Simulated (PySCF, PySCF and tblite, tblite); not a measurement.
**C6H9NO: conformers and averaged spectra**

Aim: find the conformers of C6H9NO (`N#CC1CCOCC1`), weigh them, and average their properties.

Computed with tblite 0.8.0 (tight binding) and PySCF 2.14.0 (DFT, with response routines of our own); each step states its level. Atoms count from 0 throughout.

## 1. The starting structure

17 atoms, charge 0, multiplicity 1; geometry from: MMFF94s geometry.

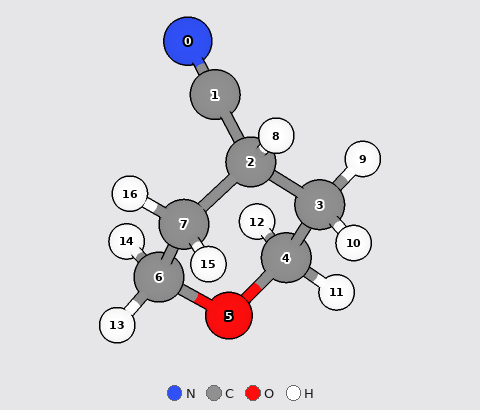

The starting geometry (nitrogen blue, carbon grey, oxygen red, hydrogen white), atoms numbered.

## 2. GFN2-xTB relaxation, conformer 1

Job settings and geometry (Å):

```
{"job": {"xc": "GFN2-xTB", "basis": "xTB", "kind": "relax"}, "charge": 0, "multiplicity": 1}
N     -0.681800    -1.924900     2.225400
C     -0.599200    -1.526000     1.128900
C     -0.456400    -1.022300    -0.236100
C      1.003100    -0.752500    -0.595300
C      1.523800     0.501800     0.095000
O      0.689100     1.614500    -0.242000
C     -0.638800     1.459600     0.235700
C     -1.292200     0.258400    -0.420900
H     -0.848100    -1.794000    -0.915100
H      1.630300    -1.617500    -0.316100
H      1.073900    -0.627700    -1.675600
H      2.530800     0.722200    -0.271100
H      1.577400     0.394900     1.186600
H     -1.189300     2.366100    -0.013900
H     -0.634500     1.377000     1.333900
H     -1.378700     0.455200    -1.489500
H     -2.316600     0.127100    -0.039900
```

Command:

```sh
$ OMP_NUM_THREADS=1 python ens_run.py task.json out
```

The driver reads the study from task.json and runs its stages one after another.

Output:

```text
step      E/eV     max force
  0    -663.68590    3.218
  1    -663.50126    9.877
  2    -663.75554    0.723
  3    -663.76344    0.283
  4    -663.77721    0.501
  5    -663.78235    0.452
  6    -663.78684    0.139
  7    -663.78865    0.144
  8    -663.79035    0.173
  9    -663.79134    0.116
 10    -663.79211    0.063
 11    -663.79282    0.105
 12    -663.79374    0.152
 13    -663.79468    0.134
 14    -663.79545    0.069
 15    -663.79601    0.081
 16    -663.79657    0.119
 17    -663.79724    0.117
 18    -663.79797    0.077
 19    -663.79872    0.069
 20    -663.79959    0.121
 21    -663.80068    0.146
 22    -663.80178    0.100
 23    -663.80255    0.066
 24    -663.80300    0.047
 25    -663.80330    0.041
 26    -663.80353    0.038
 27    -663.80353    0.038
 28    -663.80360    0.090
 29    -663.80369    0.046
 30    -663.80375    0.023
 31    -663.80391    0.042
 32    -663.80406    0.058
 33    -663.80422    0.039
 34    -663.80437    0.025
 35    -663.80450    0.038
 36    -663.80459    0.039
 37    -663.80463    0.020
 38    -663.80466    0.012
 39    -663.80469    0.020
 40    -663.80471    0.026
 41    -663.80473    0.017
 42    -663.80475    0.009
 43    -663.80477    0.012
 44    -663.80478    0.018
 45    -663.80480    0.015
 46    -663.80481    0.009
 47    -663.80482    0.015
 48    -663.80484    0.018
 49    -663.80486    0.017
 50    -663.80488    0.012
 51    -663.80489    0.012
 52    -663.80490    0.012
 53    -663.80491    0.011
 54    -663.80492    0.006
 55    -663.80492    0.005
 56    -663.80492    0.007
 57    -663.80493    0.007
 58    -663.80493    0.005
 59    -663.80493    0.005
 60    -663.80494    0.005
 61    -663.80494    0.004
 62    -663.80494    0.002
```

The energy fell by 0.119 eV, and the atoms moved 0.08 Å (root mean square).

**GFN2-xTB relaxation, conformer 2**

Job settings and geometry (Å):

```
{"job": {"xc": "GFN2-xTB", "basis": "xTB", "kind": "relax"}, "charge": 0, "multiplicity": 1}
N     -0.803200     3.399300     0.488500
C     -0.539700     2.330300     0.146900
C     -0.173700     0.959800    -0.272400
C     -1.300700    -0.014600     0.067500
C     -0.874600    -1.445800    -0.248900
O      0.339500    -1.768300     0.407900
C      1.428800    -0.930200     0.003700
C      1.145000     0.523700     0.359700
H     -0.054300     0.966800    -1.365900
H     -1.524200     0.041500     1.154500
H     -2.226700     0.227600    -0.459800
H     -0.751300    -1.585800    -1.334900
H     -1.642900    -2.149900     0.091000
H      1.612100    -1.060700    -1.069300
H      2.322100    -1.263200     0.537100
H      1.961600     1.159900     0.034000
H      1.075200     0.621600     1.450600
```

Output:

```text
step      E/eV     max force
  0    -663.71437    1.357
  1    -663.74142    2.486
  2    -663.74543    1.654
  3    -663.77100    0.300
  4    -663.77660    0.215
  5    -663.78677    0.316
  6    -663.78941    0.185
  7    -663.79149    0.090
  8    -663.79246    0.116
  9    -663.79316    0.072
 10    -663.79354    0.040
 11    -663.79384    0.047
 12    -663.79412    0.065
 13    -663.79438    0.055
 14    -663.79458    0.031
 15    -663.79458    0.031
 16    -663.79465    0.035
 17    -663.79467    0.176
 18    -663.79483    0.033
 19    -663.79488    0.027
 20    -663.79500    0.018
 21    -663.79508    0.025
 22    -663.79518    0.034
 23    -663.79528    0.037
 24    -663.79538    0.026
 25    -663.79545    0.023
 26    -663.79552    0.021
 27    -663.79559    0.026
 28    -663.79566    0.023
 29    -663.79573    0.019
 30    -663.79579    0.023
 31    -663.79584    0.022
 32    -663.79589    0.019
 33    -663.79593    0.017
 34    -663.79597    0.020
 35    -663.79602    0.018
 36    -663.79608    0.016
 37    -663.79612    0.015
 38    -663.79616    0.015
 39    -663.79619    0.016
 40    -663.79622    0.012
 41    -663.79625    0.009
 42    -663.79626    0.006
 43    -663.79626    0.005
 44    -663.79626    0.004
 45    -663.79627    0.004
```

Gain 0.082 eV; displacement 0.04 Å root mean square.

## 3. DFT optimisation, start 1: PBE0-D3(BJ)/def2-SVP

Job settings and geometry (Å):

```
{"job": {"kind": "geom", "xc": "PBE0", "basis": "def2-SVP", "d3": "d3bj", "grid": 1, "maxiter": 40}, "charge": 0, "multiplicity": 1}
N     -0.614098    -1.751353     2.243204
C     -0.549940    -1.430734     1.147604
C     -0.469277    -1.026327    -0.237555
C      0.992803    -0.756868    -0.628605
C      1.497761     0.489947     0.101148
O      0.698939     1.616728    -0.174406
C     -0.630368     1.427056     0.250656
C     -1.294321     0.250204    -0.467936
H     -0.873801    -1.848717    -0.841122
H      1.623340    -1.610952    -0.377356
H      1.041231    -0.587108    -1.706008
H      2.505248     0.749503    -0.230155
H      1.515450     0.297756     1.185787
H     -1.151764     2.359926     0.026786
H     -0.656325     1.254088     1.338399
H     -1.328189     0.456204    -1.539590
H     -2.313686     0.122677    -0.100762
```

Output:

```text
step      E/eV     max force
  0     -9886.79734   1.9162
  1     -9886.84274   0.1121
  2     -9886.84383   0.0168
```

It took 45 s on 1 thread of Arm Neoverse V1, shared host; peak memory 0.65 GiB.

Relaxing gained 0.046 eV and moved the atoms by 0.03 Å on average (rms).

## 4. DFT optimisation, start 2: PBE0-D3(BJ)/def2-SVP

Job settings and geometry (Å):

```
{"job": {"kind": "geom", "xc": "PBE0", "basis": "def2-SVP", "d3": "d3bj", "grid": 1, "maxiter": 40}, "charge": 0, "multiplicity": 1}
N     -0.798554     3.372341     0.434402
C     -0.525146     2.312433     0.105148
C     -0.181220     0.967640    -0.290398
C     -1.296802    -0.012644     0.102759
C     -0.856225    -1.434334    -0.251067
O      0.351169    -1.785502     0.382331
C      1.407783    -0.932886     0.009599
C      1.127392     0.524460     0.381269
H     -0.053675     0.957692    -1.381285
H     -1.472136     0.052587     1.178495
H     -2.224863     0.228457    -0.417355
H     -0.745990    -1.525350    -1.344314
H     -1.594571    -2.162280     0.090542
H      1.585706    -1.009411    -1.075807
H      2.288833    -1.302020     0.537993
H      1.958677     1.154867     0.062739
H      1.022625     0.605979     1.465040
```

Output:

```text
step      E/eV     max force
  0     -9886.78230   1.9264
  1     -9886.82891   0.1838
  2     -9886.83001   0.0079
```

Run time: 40 s. Hardware: 1 thread of Arm Neoverse V1, shared host; peak memory 0.62 GiB.

Relaxing gained 0.048 eV and moved the atoms by 0.02 Å on average (rms).

## 5. Shieldings, conformer 1: PBE0/pcSseg-1

Job settings and geometry (Å):

```
{"job": {"xc": "PBE0", "basis": "pcSseg-1", "kind": "nmr", "pop": true}, "charge": 0, "multiplicity": 1}
N     -0.641617    -1.829362     2.254825
C     -0.570187    -1.480167     1.153320
C     -0.467880    -1.022004    -0.233903
C      0.998231    -0.750057    -0.610964
C      1.503906     0.500783     0.090890
O      0.696960     1.613271    -0.192331
C     -0.627512     1.440619     0.238591
C     -1.291616     0.258497    -0.450320
H     -0.869733    -1.834164    -0.861476
H      1.633252    -1.615047    -0.364948
H      1.046511    -0.597653    -1.700984
H      2.520805     0.749841    -0.245781
H      1.548007     0.324471     1.185899
H     -1.162658     2.373425     0.008212
H     -0.660118     1.299676     1.339085
H     -1.340957     0.451836    -1.533765
H     -2.322390     0.128065    -0.086262
```

Output:

```text
coarse grid: 14248 points
cycle   1  E = -363.3976007605  dE =  1.096e+00  |g| = 6.447e-01  |ddm| = 3.668e+00
cycle   2  E = -363.2106255059  dE =  1.870e-01  |g| = 1.161e+00  |ddm| = 1.561e+00
cycle   3  E = -363.4757903857  dE = -2.652e-01  |g| = 2.038e-01  |ddm| = 1.050e+00
cycle   4  E = -363.4835811297  dE = -7.791e-03  |g| = 8.182e-02  |ddm| = 1.847e-01
cycle   5  E = -363.4848569094  dE = -1.276e-03  |g| = 1.654e-02  |ddm| = 6.747e-02
cycle   6  E = -363.4849111846  dE = -5.428e-05  |g| = 5.150e-03  |ddm| = 1.645e-02
cycle   7  E = -363.4849166681  dE = -5.483e-06  |g| = 8.512e-04  |ddm| = 4.503e-03
final grid: 137800 points
cycle   8  E = -363.5437458063  dE = -3.924e-05  |g| = 1.154e-02  |ddm| = 3.316e-02
cycle   9  E = -363.5437209259  dE =  2.488e-05  |g| = 1.648e-02  |ddm| = 1.893e-02
cycle  10  E = -363.5437723036  dE = -5.138e-05  |g| = 1.252e-03  |ddm| = 1.159e-02
cycle  11  E = -363.5437726132  dE = -3.096e-07  |g| = 3.582e-04  |ddm| = 1.422e-03
cycle  12  E = -363.5437726305  dE = -1.725e-08  |g| = 2.068e-04  |ddm| = 3.490e-04
cycle  13  E = -363.5437726390  dE = -8.505e-09  |g| = 6.233e-05  |ddm| = 1.661e-04
cycle  14  E = -363.5437726398  dE = -8.088e-10  |g| = 8.158e-06  |ddm| = 5.770e-05
converged SCF energy = -363.5437726398

GIAO shielding tensors (ppm)
atom      isotropic    diamagn.    paramagn.     s11        s22        s33       span
  0 N      -41.980     339.829    -381.809   -218.160   -201.676    293.895    512.055
  1 C       57.751     261.227    -203.476    -65.357    -53.765    292.374    357.731
  2 C      159.278     249.072     -89.793    147.961    155.474    174.400     26.439
  3 C      153.353     247.775     -94.422    146.235    152.472    161.353     15.118
  4 C      119.638     244.582    -124.944     94.281    102.931    161.703     67.422
  5 O      288.213     394.877    -106.665    231.709    298.150    334.779    103.070
  6 C      119.625     244.545    -124.921     94.253    102.868    161.752     67.499
  7 C      153.439     247.766     -94.327    146.327    152.640    161.350     15.023
  8 H       28.705      29.281      -0.576     24.573     26.365     35.177     10.604
  9 H       29.907      29.705       0.202     25.780     27.906     36.034     10.254
 10 H       29.644      30.169      -0.525     26.032     27.252     35.649      9.617
 11 H       27.533      28.147      -0.614     22.894     26.395     33.309     10.415
 12 H       27.583      29.819      -2.236     23.699     27.122     31.927      8.227
 13 H       27.532      28.132      -0.600     22.893     26.396     33.308     10.415
 14 H       27.587      29.802      -2.215     23.697     27.122     31.941      8.245
 15 H       29.646      30.162      -0.516     26.025     27.258     35.656      9.631
 16 H       29.909      29.689       0.220     25.783     27.905     36.039     10.256
```

Wall time 34 s (1 thread of Arm Neoverse V1, shared host); peak memory 1 GiB.

In short: HOMO -7.63 eV, LUMO 0.54 eV; dipole 3.22 D.

## 6. Single-point energy, conformer 1: PBE0/def2-TZVP

Changed since step 5:

```diff
@@ -1,2 +1,2 @@
-{"job": {"xc": "PBE0", "basis": "pcSseg-1", "kind": "nmr", "pop": true}, "charge": 0, "multiplicity": 1}
+{"job": {"xc": "PBE0", "basis": "def2-TZVP", "kind": "sp"}, "charge": 0, "multiplicity": 1}
 N     -0.641617    -1.829362     2.254825
```

Output:

```text
coarse grid: 14248 points
cycle   1  E = -363.6416034827  dE =  1.085e+00  |g| = 6.666e-01  |ddm| = 3.110e+00
cycle   2  E = -363.4403028462  dE =  2.013e-01  |g| = 1.207e+00  |ddm| = 2.273e+00
cycle   3  E = -363.7243041774  dE = -2.840e-01  |g| = 2.060e-01  |ddm| = 1.668e+00
cycle   4  E = -363.7318095814  dE = -7.505e-03  |g| = 9.466e-02  |ddm| = 2.135e-01
cycle   5  E = -363.7335256623  dE = -1.716e-03  |g| = 2.065e-02  |ddm| = 1.008e-01
cycle   6  E = -363.7336093888  dE = -8.373e-05  |g| = 5.603e-03  |ddm| = 2.337e-02
cycle   7  E = -363.7336157268  dE = -6.338e-06  |g| = 1.055e-03  |ddm| = 5.302e-03
final grid: 137800 points
cycle   8  E = -363.7184547616  dE = -9.102e-05  |g| = 1.164e-02  |ddm| = 1.436e-01
cycle   9  E = -363.7184295019  dE =  2.526e-05  |g| = 1.653e-02  |ddm| = 2.173e-02
cycle  10  E = -363.7184811904  dE = -5.169e-05  |g| = 1.420e-03  |ddm| = 1.092e-02
cycle  11  E = -363.7184815483  dE = -3.578e-07  |g| = 4.946e-04  |ddm| = 2.090e-03
cycle  12  E = -363.7184815883  dE = -4.003e-08  |g| = 2.292e-04  |ddm| = 6.493e-04
cycle  13  E = -363.7184815974  dE = -9.082e-09  |g| = 1.054e-04  |ddm| = 2.283e-04
cycle  14  E = -363.7184815997  dE = -2.331e-09  |g| = 9.407e-06  |ddm| = 1.089e-04
cycle  15  E = -363.7184815997  dE = -1.853e-11  |g| = 2.877e-06  |ddm| = 1.501e-05
converged SCF energy = -363.7184815997
```

Wall time 34 s (1 thread of Arm Neoverse V1, shared host); peak memory 1.1 GiB.

In short: HOMO -7.64 eV, LUMO 0.44 eV; dipole 3.32 D.

## 7. Shieldings, conformer 2: PBE0/pcSseg-1

Job settings and geometry (Å):

```
{"job": {"xc": "PBE0", "basis": "pcSseg-1", "kind": "nmr", "pop": false}, "charge": 0, "multiplicity": 1}
N     -0.809324     3.412304     0.430169
C     -0.531062     2.334227     0.113892
C     -0.184010     0.967253    -0.262811
C     -1.299457    -0.024651     0.096215
C     -0.854377    -1.438246    -0.245874
O      0.348650    -1.776983     0.388669
C      1.407090    -0.938051     0.014377
C      1.136757     0.514528     0.375751
H     -0.057147     0.963823    -1.361650
H     -1.508840     0.041985     1.176037
H     -2.229003     0.225734    -0.438001
H     -0.748629    -1.538884    -1.347524
H     -1.606819    -2.170179     0.081702
H      1.594893    -1.021576    -1.077740
H      2.305024    -1.304653     0.532497
H      1.968689     1.154533     0.043515
H      1.060568     0.610866     1.470868
```

Output:

```text
coarse grid: 14248 points
cycle   1  E = -363.3972606772  dE =  1.103e+00  |g| = 6.436e-01  |ddm| = 3.710e+00
cycle   2  E = -363.2092855572  dE =  1.880e-01  |g| = 1.162e+00  |ddm| = 1.593e+00
cycle   3  E = -363.4757244363  dE = -2.664e-01  |g| = 2.008e-01  |ddm| = 1.089e+00
cycle   4  E = -363.4832189083  dE = -7.494e-03  |g| = 8.309e-02  |ddm| = 1.876e-01
cycle   5  E = -363.4845416438  dE = -1.323e-03  |g| = 1.649e-02  |ddm| = 7.149e-02
cycle   6  E = -363.4845954272  dE = -5.378e-05  |g| = 5.057e-03  |ddm| = 1.646e-02
cycle   7  E = -363.4846008128  dE = -5.386e-06  |g| = 8.352e-04  |ddm| = 4.520e-03
final grid: 137800 points
cycle   8  E = -363.5436990237  dE = -3.093e-05  |g| = 1.210e-02  |ddm| = 2.948e-02
cycle   9  E = -363.5436704384  dE =  2.859e-05  |g| = 1.744e-02  |ddm| = 1.963e-02
cycle  10  E = -363.5437279901  dE = -5.755e-05  |g| = 1.317e-03  |ddm| = 1.212e-02
cycle  11  E = -363.5437283358  dE = -3.457e-07  |g| = 3.788e-04  |ddm| = 1.433e-03
cycle  12  E = -363.5437283549  dE = -1.909e-08  |g| = 2.231e-04  |ddm| = 3.758e-04
cycle  13  E = -363.5437283650  dE = -1.012e-08  |g| = 5.676e-05  |ddm| = 1.878e-04
cycle  14  E = -363.5437283657  dE = -6.911e-10  |g| = 9.223e-06  |ddm| = 5.934e-05
converged SCF energy = -363.5437283657

GIAO shielding tensors (ppm)
atom      isotropic    diamagn.    paramagn.     s11        s22        s33       span
  0 N      -36.829     339.852    -376.681   -201.684   -200.353    291.551    493.235
  1 C       57.778     258.566    -200.789    -63.855    -58.317    295.506    359.361
  2 C      157.986     248.425     -90.439    148.675    153.874    171.410     22.735
  3 C      152.708     247.850     -95.142    144.460    152.921    160.742     16.282
  4 C      116.505     243.535    -127.030     92.206    102.233    155.075     62.869
  5 O      287.569     394.450    -106.880    228.511    296.893    337.303    108.793
  6 C      116.530     243.526    -126.996     92.224    102.250    155.115     62.891
  7 C      152.764     247.829     -95.065    144.564    152.966    160.762     16.197
  8 H       29.250      30.061      -0.811     25.497     28.661     33.591      8.094
  9 H       29.660      30.220      -0.560     26.208     28.283     34.490      8.282
 10 H       29.825      29.688       0.137     25.786     27.965     35.723      9.937
 11 H       28.147      29.047      -0.900     23.341     27.764     33.335      9.994
 12 H       27.365      27.756      -0.390     22.780     26.353     32.963     10.183
 13 H       28.144      29.042      -0.897     23.338     27.760     33.335      9.997
 14 H       27.366      27.754      -0.388     22.781     26.352     32.964     10.183
 15 H       29.828      29.674       0.153     25.786     27.965     35.733      9.947
 16 H       29.661      30.210      -0.549     26.202     28.284     34.497      8.295
```

Wall time 33 s (1 thread of Arm Neoverse V1, shared host); peak memory 0.98 GiB.

In short: HOMO -7.85 eV, LUMO 0.73 eV; dipole 3.39 D.

## 8. Single-point energy, conformer 2: PBE0/def2-TZVP

Changed since step 7:

```diff
@@ -1,2 +1,2 @@
-{"job": {"xc": "PBE0", "basis": "pcSseg-1", "kind": "nmr", "pop": false}, "charge": 0, "multiplicity": 1}
+{"job": {"xc": "PBE0", "basis": "def2-TZVP", "kind": "sp"}, "charge": 0, "multiplicity": 1}
 N     -0.809324     3.412304     0.430169
```

Output:

```text
coarse grid: 14248 points
cycle   1  E = -363.6417742145  dE =  1.091e+00  |g| = 6.659e-01  |ddm| = 3.149e+00
cycle   2  E = -363.4376055297  dE =  2.042e-01  |g| = 1.211e+00  |ddm| = 2.640e+00
cycle   3  E = -363.7249000758  dE = -2.873e-01  |g| = 2.015e-01  |ddm| = 1.965e+00
cycle   4  E = -363.7319640444  dE = -7.064e-03  |g| = 9.610e-02  |ddm| = 2.131e-01
cycle   5  E = -363.7337421783  dE = -1.778e-03  |g| = 2.066e-02  |ddm| = 1.105e-01
cycle   6  E = -363.7338255276  dE = -8.335e-05  |g| = 5.454e-03  |ddm| = 2.422e-02
cycle   7  E = -363.7338316526  dE = -6.125e-06  |g| = 1.047e-03  |ddm| = 5.903e-03
final grid: 137800 points
cycle   8  E = -363.7190060970  dE = -7.693e-05  |g| = 1.217e-02  |ddm| = 1.220e-01
cycle   9  E = -363.7189767253  dE =  2.937e-05  |g| = 1.754e-02  |ddm| = 2.105e-02
cycle  10  E = -363.7190345799  dE = -5.785e-05  |g| = 1.455e-03  |ddm| = 1.364e-02
cycle  11  E = -363.7190349720  dE = -3.921e-07  |g| = 4.596e-04  |ddm| = 2.422e-03
cycle  12  E = -363.7190350035  dE = -3.150e-08  |g| = 2.464e-04  |ddm| = 5.915e-04
cycle  13  E = -363.7190350147  dE = -1.123e-08  |g| = 9.523e-05  |ddm| = 2.402e-04
cycle  14  E = -363.7190350166  dE = -1.926e-09  |g| = 1.169e-05  |ddm| = 1.246e-04
cycle  15  E = -363.7190350167  dE = -3.104e-11  |g| = 2.139e-06  |ddm| = 2.077e-05
converged SCF energy = -363.7190350167
```

Run time: 33 s. Hardware: 1 thread of Arm Neoverse V1, shared host; peak memory 1.1 GiB.

Key values: HOMO -7.86 eV, LUMO 0.61 eV; dipole 3.49 D.

[end of part 1 of 2]
